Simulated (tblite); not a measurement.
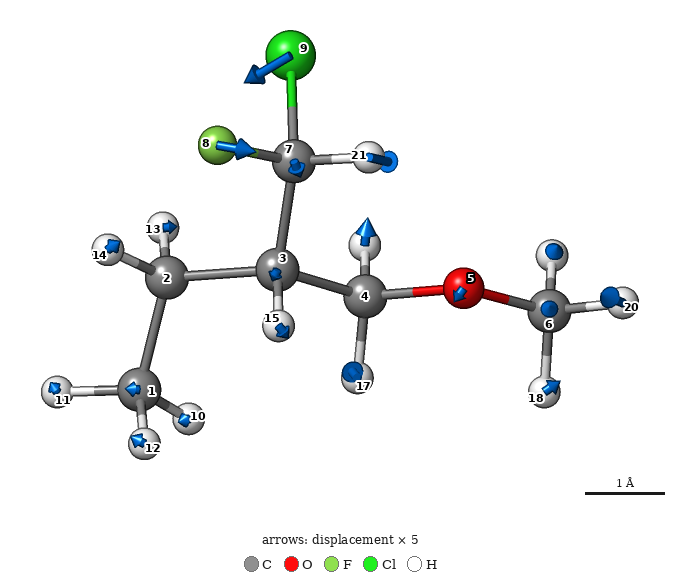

This is a relaxation of C₆H₁₂ClFO. The starting structure is drawn; blue arrows show the displacements, magnified 5 times. The two geometries are superimposed by the best rigid fit.

The picture is a ball-and-stick view, seen at a tilt.

Method: tblite, GFN2-xTB geometry optimisation, gas phase. 

Describe the change and its energy.

Answer. Over 46 geometry steps the energy falls by 2.11 kcal/mol. An H atom moves most after the best rigid fit: 0.16 Å. Largest moves by element: H 0.16 Å, Cl 0.15 Å, F 0.11 Å, C 0.06 Å, O 0.04 Å. Among the contacts that change: C–C 1.561 → 1.532 Å, C–H 1.074 → 1.101 Å, C–O 1.435 → 1.410 Å, C–H 1.107 → 1.088 Å. Bond angles that change, for instance: C–C–C 111.5° → 109.0°, O–C–H 107.4° → 109.8°, C–C–H 107.2° → 109.4°.

Run time: the GFN2-xTB geometry optimisation behind this (21 atoms in its input) needed 0.3 s (wall time) on one thread of Arm Neoverse V2, with a peak memory of 0.18 GiB. The host was shared, so the time is rough.
